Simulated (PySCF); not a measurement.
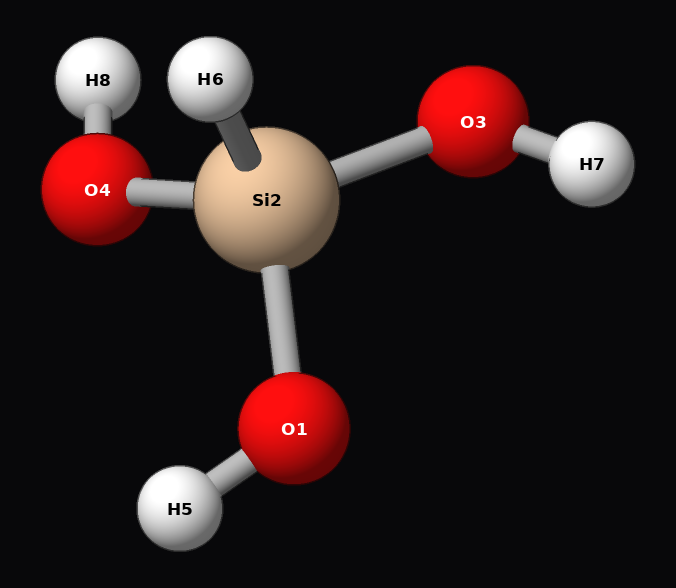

The geometry was computed by an optimisation with PBE0-D3(BJ)/def2-SVP. No frequency run is at hand to confirm it as a minimum. Method: GIAO WP04/pcSseg-2 NMR shielding, non-relativistic, gas phase (PySCF 2.14.0). Principal shieldings σ11 ≤ σ22 ≤ σ33, span Ω = σ33 − σ11, skew κ = 3(σiso − σ22)/Ω.

Give the shielding tensors of the Si atoms.

```json
{"atom": "Si2", "σ11": "385.5", "σ22": "403.1", "σ33": "403.1", "σiso": "397.2", "Ω": "17.6", "κ": "−0.99"}
```

Shieldings and span in ppm.

The WP04/pcSseg-2 NMR shielding run behind this (8 atoms in its input) needed 24 s of wall time on one thread (processor not recorded).
